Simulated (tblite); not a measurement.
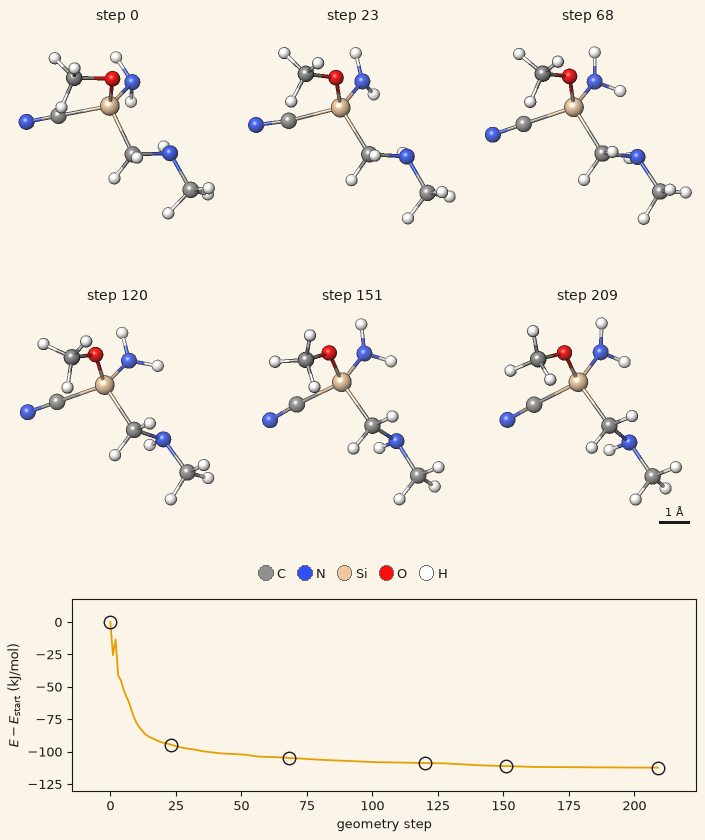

Frames of a relaxation of C$_{4}$H$_{11}$N$_{3}$OSi, marked on the history of the run. Style: ball-and-stick. Shown from a free direction.

Level of theory: GFN2-xTB geometry optimisation, gas phase (tblite 0.8.0). 

### What happens along the run?

An H atom moves most after the best rigid fit: 1.27 Å. Largest moves by element: H 1.27 Å, N 1.02 Å, O 0.76 Å, C 0.65 Å, Si 0.21 Å. Some distances before and after: N–Si 1.791 → 1.709 Å, O–Si 1.703 → 1.626 Å, H–N 1.057 → 1.004 Å, C–Si 1.839 → 1.886 Å. Among the angles between lasting bonds that change: Si–O–C 105.3° → 130.0°, Si–N–H 107.1° → 118.9°, Si–N–H 109.5° → 120.1°. Among other motions, groups turn about C–Si by about 60°, O–Si by about 40°, C–O by about 25°. The energy falls by 112.3 kJ/mol in 209 geometry steps. From step 0 to 23: O and H atoms move most (0.52 Å), energy −94.4 kJ/mol. From step 23 to 68: an H atom moves most (0.51 Å), energy −10.3 kJ/mol. From step 68 to 120: N and H atoms move most (0.43 Å), energy −3.91 kJ/mol. From step 120 to 151: an H atom moves most (0.62 Å), energy −2.36 kJ/mol. From step 151 to 209: an H atom moves most (0.49 Å), energy −1.24 kJ/mol.

```
step  E − E(0), kJ/mol
   0              0.00
   1            -25.57
   2            -13.44
   3            -41.32
   4            -44.77
   5            -51.77
   6            -56.94
   7            -61.35
   8            -67.34
   9            -73.39
  10            -77.87
  20            -92.91
  31            -97.97
  41           -101.02
  52           -102.42
  62           -104.08
  73           -105.25
  83           -106.44
  94           -107.40
 104           -108.11
 115           -108.52
 125           -108.78
 136           -109.92
 146           -110.78
 157           -111.41
 167           -111.79
 178           -111.95
 188           -112.01
 199           -112.20
 209           -112.26
```

Time and hardware: the GFN2-xTB geometry optimisation behind this (20 atoms in its input) needed 3.1 s of wall time on one thread of Arm Neoverse N1, with a peak memory of 0.18 GiB. The host was shared with other jobs.
